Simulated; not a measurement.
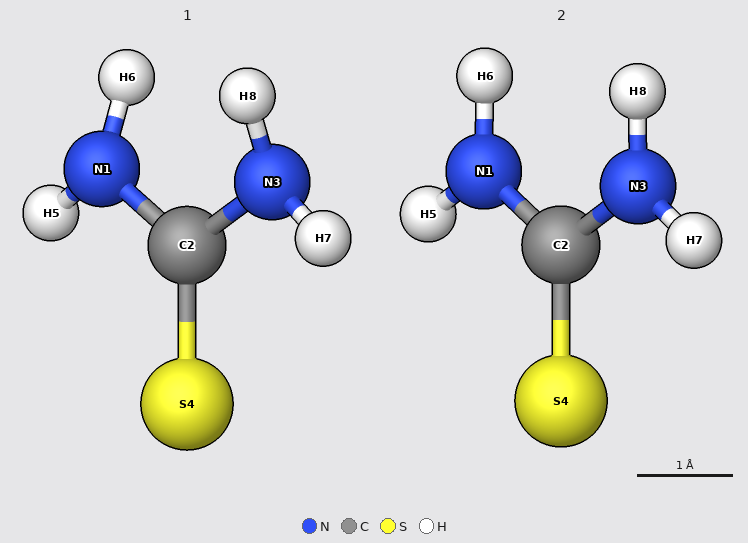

Two geometries of CH$_{4}$N$_{2}$S, drawn at one scale. One is the start of a relaxation, the other its converged end. Style: ball-and-stick. Shown from a free direction.

All numbers below come from an electronic-structure code, RKS B3LYP/cc-pVDZ. Set-up: no spin polarisation; force threshold 0.015 eV/Å; at most 40 steps.

> Which of the two is the end point?

Structure 1 is the relaxed one. The run was meant to prepare an end point of a later path (torsion) calculation, from a guessed geometry; whether the relaxed structure still is that end point isn't judged here. The largest moves after the best rigid fit, 0.23 Å, are those of H6 and H8. By element the largest moves are H 0.23 Å, N 0.13 Å, S 0.03 Å. C stays in place. Near-neighbour distances that change, for instance: C2–S4 1.648 → 1.677 Å, C2–N3 1.349 → 1.369 Å, N1–H6 1.005 → 1.017 Å, N1–H5 1.004 → 1.014 Å. Among the angles between lasting bonds that change: H5–N1–H6 119.4° → 115.5°, C2–N1–H6 122.6° → 118.7°, C2–N1–H5 117.9° → 114.6°. After 7 geometry steps the energy has fallen by 1.62 kcal/mol. The largest force component goes from 1.1 to 0.0026 eV/Å. The run took 28 s on 1 thread of Arm Neoverse V1, on a shared host, peak memory 0.15 GiB.
